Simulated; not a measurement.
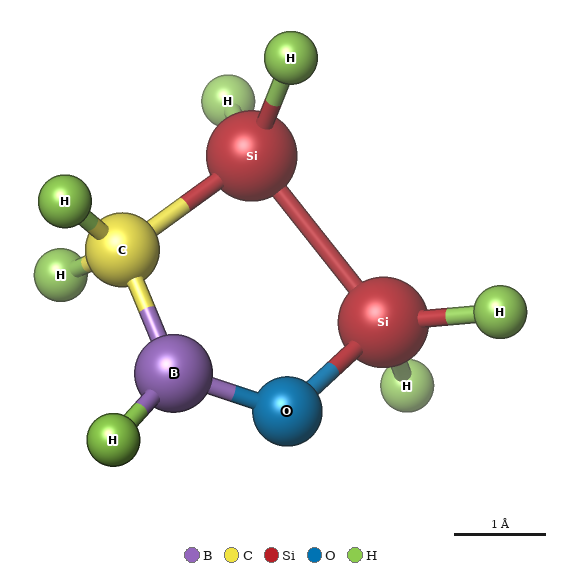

Starting structure of CH₇BOSi₂. A ball-and-stick model, seen at a tilt.

The start comes from PBE-D4/def2-SVP.

Theory: RKS PBE0-D4/def2-TZVP.

The input:
```yaml
crystal:
  periodic: [false, false, false]
  atoms:
    - {symbol: B, position_ang: [-1.024855, 1.028217, -0.574983]}
    - {symbol: C, position_ang: [0.525093, 1.224692, -0.258839]}
    - {symbol: Si, position_ang: [1.190671, -0.306018, 0.666768]}
    - {symbol: Si, position_ang: [-0.721430, -1.566870, 0.112316]}
    - {symbol: O, position_ang: [-1.612772, -0.201178, -0.470473]}
    - {symbol: H, position_ang: [-1.740054, 1.946962, -0.947438]}
    - {symbol: H, position_ang: [1.035378, 1.296215, -1.248628]}
    - {symbol: H, position_ang: [0.734954, 2.189170, 0.248093]}
    - {symbol: H, position_ang: [1.306514, -0.074331, 2.150517]}
    - {symbol: H, position_ang: [2.501509, -0.836293, 0.152154]}
    - {symbol: H, position_ang: [-0.594677, -2.559160, -1.011794]}
    - {symbol: H, position_ang: [-1.523431, -2.196707, 1.216306]}
basis:
  gaussian: {orbitals: def2-TZVP}
hamiltonian: {xc: pbe0, dispersion: d4}
relax: {f_tol: 0.005, max_steps: 150}
```

Launched with:
```bash
dft run in.yaml --threads 4 --pin off --events-out ev --progress --plain --max-ram 10444MiB
```

Predict the outcome.

H6 moves most after the best rigid fit: 0.039 Å. Largest moves by element: H 0.039 Å, O 0.032 Å, Si 0.024 Å, B 0.016 Å, C 0.013 Å. Some distances before and after: Si4–O5 1.732 → 1.685 Å, B1–H6 1.222 → 1.201 Å, C2–Si3 1.909 → 1.889 Å, Si3–H9 1.506 → 1.488 Å. Over 7 geometry steps the energy falls by 1.39 kcal/mol. Largest force component: 0.73 eV/Å at the start, 0.0018 eV/Å at the end. Cost: 28 s on 4 threads of Arm Neoverse V2 (shared host).

Final geometry:

```xyz
12

B    -1.0164    1.0161   -0.5696
C     0.5223    1.2133   -0.2538
Si    1.1780   -0.3035    0.6621
Si   -0.7263   -1.5446    0.1038
O    -1.5839   -0.2146   -0.4739
H    -1.7242    1.9190   -0.9253
H     1.0290    1.2791   -1.2279
H     0.7276    2.1644    0.2438
H     1.3053   -0.0672    2.1259
H     2.4754   -0.8174    0.1485
H    -0.5921   -2.5357   -0.9965
H    -1.5178   -2.1642    1.1970
```
